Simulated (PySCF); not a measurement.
**CH5O4Si (SMILES [O]C(O)(O)O[SiH3]) (doublet): density, localisation and related maps**

Input file:

```
{"job": {"kind": "epr"}, "charge": 0, "multiplicity": 2}
C      0.169554     0.234046     0.952128
O      0.567761    -0.308663    -0.276594
Si    -0.299348    -0.108914    -1.729128
O     -1.072513    -0.167923     1.349258
O      1.062882    -0.145773     1.919493
O      0.167308     1.554615     0.650406
H      0.300949     0.995821    -2.525322
H     -1.733369     0.156700    -1.443428
H     -0.127297    -1.398433    -2.451716
H     -0.952516    -0.900579     1.966072
H      1.949392     0.060477     1.598941
```

Run with:

```sh
OMP_NUM_THREADS=1 python cluster_run.py task.json out
```

Geometry: PBE0-D3(BJ)/def2-SVP.

Computed with PySCF, UKS B3LYP, IGLO-III on C O Si, pcH-1 on H, non-relativistic, mean-field spin-orbit, GIAO.

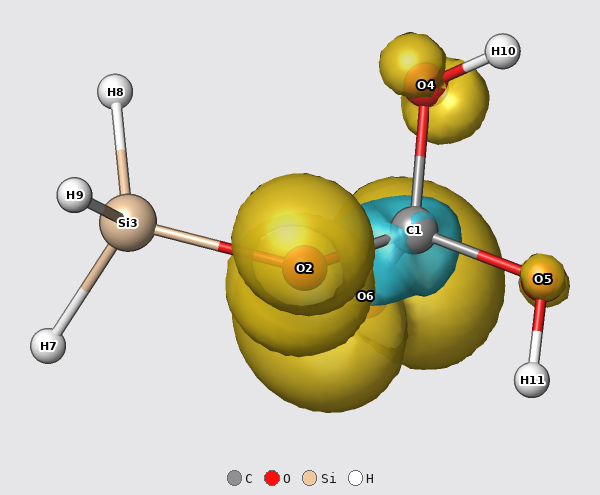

Figure 1. Isosurfaces of the spin density (α minus β) at +0.015 (yellow) and −0.015 e/Å³ (cyan), seen at a tilt.

Where is the unpaired spin?

The unpaired spin (1 electron) lies mostly on O6 (about 0.8) and O2 (about 0.2), in electrons by Hirshfeld's partition.

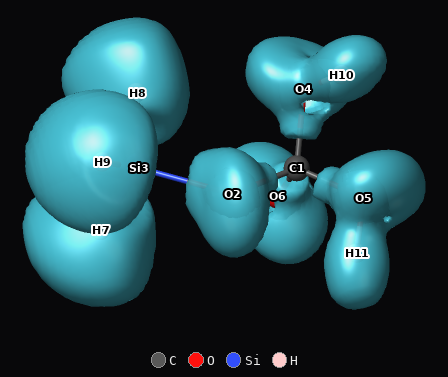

Figure 2. Isosurface of the electron localisation function at 0.75 (cyan), seen across its widest extent. Only the valence region is drawn (cores and ρ < 0.01 e/Å³ removed).

Where are the electrons localised?

The surface consists of three regions around hydrogen nuclei, two regions on O in which the atom's valence shell and bonds are merged and two joined regions spread over several atoms (H, O), in which their bonds and any lone pairs are merged. Along the contacts the grid gives the following. C–O (1.35 Å): the ELF peaks at about 0.90 between the atoms; a shared but strongly polarised pair. Si–O (1.70 Å): the ELF peaks at about 0.90 between the atoms, as expected for a polar covalent bond.

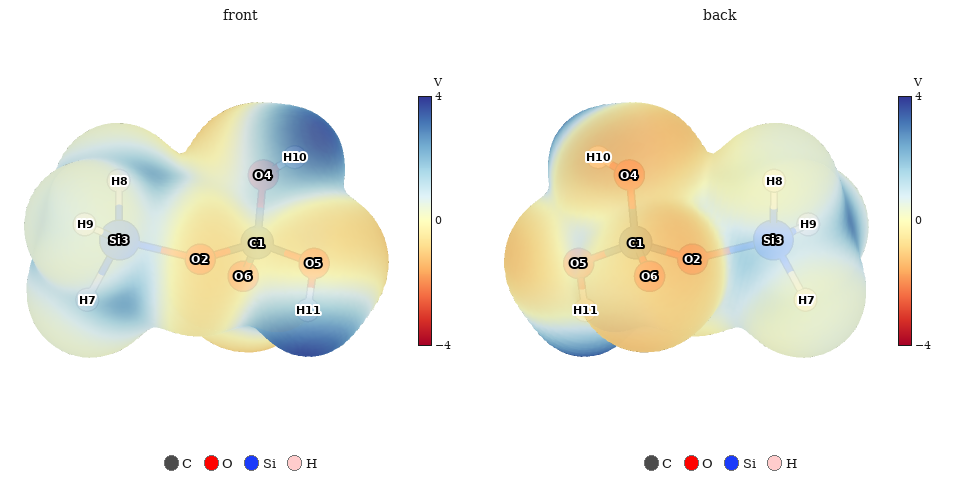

Figure 3. The molecular electrostatic potential painted on the density surface at 0.004 e/bohr³, seen from the front and from behind; the colour scale runs from red (negative) to blue (positive).

Where is the surface potential most negative and most positive?

The most negative region (about −1.3 V) lies over O4, the most positive (about +3.5 V) over H10 and H11. O4 is a likely acceptor of a hydrogen bond.

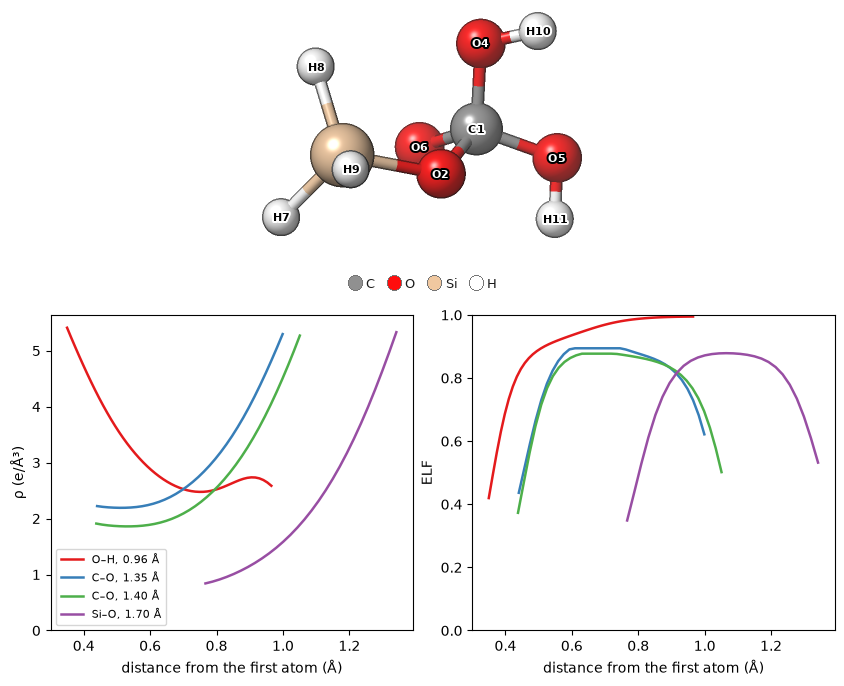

Figure 4. Total electron density and ELF along straight lines between neighbouring atoms. The curves leave out the atomic cores. The structure is drawn too.

What can be read from the curves?

O–H (0.96 Å): ρ is about 3.8 e/Å³ halfway; the ELF climbs to about 1 towards the hydrogen, as it does in any bond to H; a covalent bond by its length.
C–O (1.35 Å): ρ is about 2.4 e/Å³ halfway, with its minimum of 2.2 e/Å³ about 0.5 Å from C; the ELF peaks at about 0.90 between the atoms; a shared but strongly polarised pair.
C–O (1.40 Å): the density is about 2.1 e/Å³ at the midpoint, with its minimum of 1.9 e/Å³ about 0.5 Å from C; the ELF peaks at about 0.90 between the atoms: a shared but strongly polarised pair.
Si–O (1.70 Å): ρ at the midpoint is about 1 e/Å³; the ELF peaks at about 0.90 between the atoms (a polar covalent bond).

Run time: the PySCF run behind this (11 atoms in its input) took 46 s (wall time) on one thread of Intel Xeon 6975P-C, with a peak memory of 1.1 GiB. The host was shared with other jobs.
